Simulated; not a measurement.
# Electron bands of 1T-SnO₂ bilayer

1T-SnO₂ bilayer; a = 3.216 Å in the plane. The plot shows bands calculated with the PBE functional (a plane-wave cutoff of 420 eV and 18 × 18 × 1 k-points). Zero is the top of the valence band.

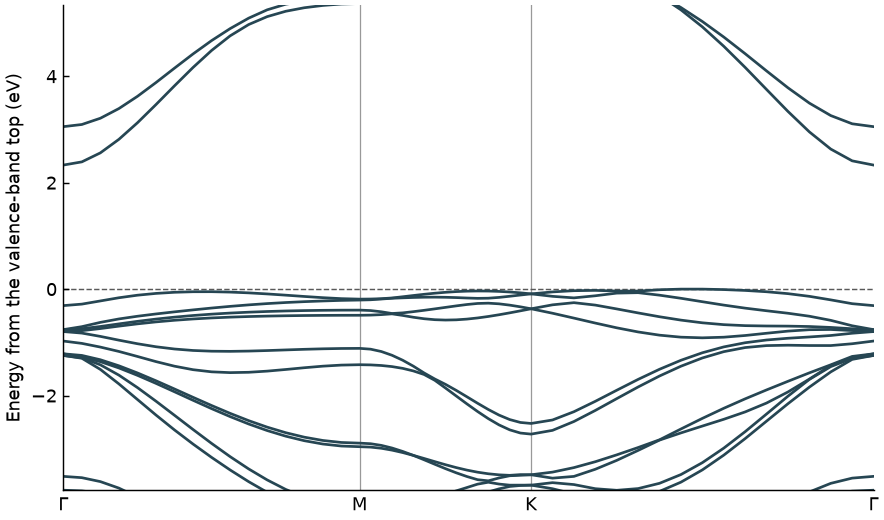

On the lines shown, the highest filled state is between K and Γ (about 50 % of the way from K), the lowest empty one at Γ. The gap between them is 2.33 eV and indirect; the smallest vertical gap is 2.64 eV, at Γ. Gaps from PBE tend to fall short of measured ones, often by a third or more. Spin–orbit coupling is left out.

| point | highest filled (eV) | lowest empty (eV) | difference (eV) |
| --- | --- | --- | --- |
| Γ | −0.31 | 2.33 | 2.64 |
| M | −0.19 | 5.37 | 5.55 |
| K | −0.09 | 6.22 | 6.31 |

Some of these levels lie outside the frame of the plot.

Measured cost: 24 s on 4 threads of Intel Xeon Platinum 8559C (Emerald Rapids), shared host (SCF, bands and DOS, PBE-D3(BJ), SnO2, 6 atoms, k-mesh 18×18×1, cutoff 420 eV).
